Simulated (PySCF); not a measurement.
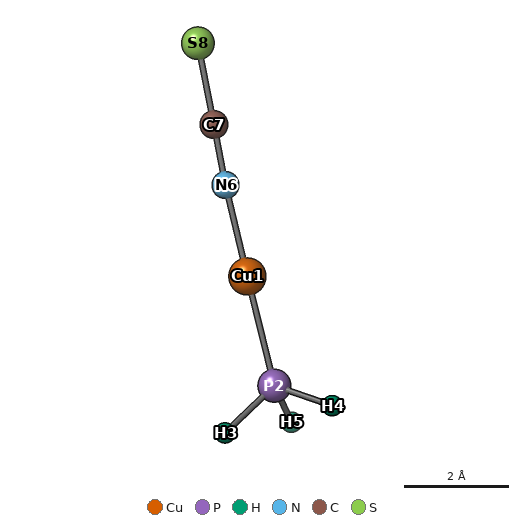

The atoms are numbered. Charge 0, singlet. The computed structure is the end point of a PBE0-D3(BJ)/def2-SVP optimisation. No frequency run is at hand to confirm it as a minimum.

Describe the coordination of atom 7.

Answer. C7 has 2 neighbours (N6 at 1.19, S8 at 1.60 Å); the arrangement is linear.

What is the geometry at N6?

Answer. N6 has 2 neighbours (Cu1 at 1.82, C7 at 1.19 Å); the arrangement is linear.

How are the neighbours of atom 1 arranged?

Answer. Cu1 has 2 neighbours (P2 at 2.17, N6 at 1.82 Å); the arrangement is linear.

What is the geometry at P2?

Answer. P2 has 4 neighbours (Cu1 at 2.17, H3 at 1.42, H4 at 1.42, H5 at 1.42 Å); the arrangement is tetrahedral.

The PBE0-D3(BJ)/def2-SVP geometry optimisation behind this (8 atoms in its input) needed 40 s (wall time) on one thread of Arm Neoverse V1, with a peak memory of 0.45 GiB. The host was shared with other jobs.
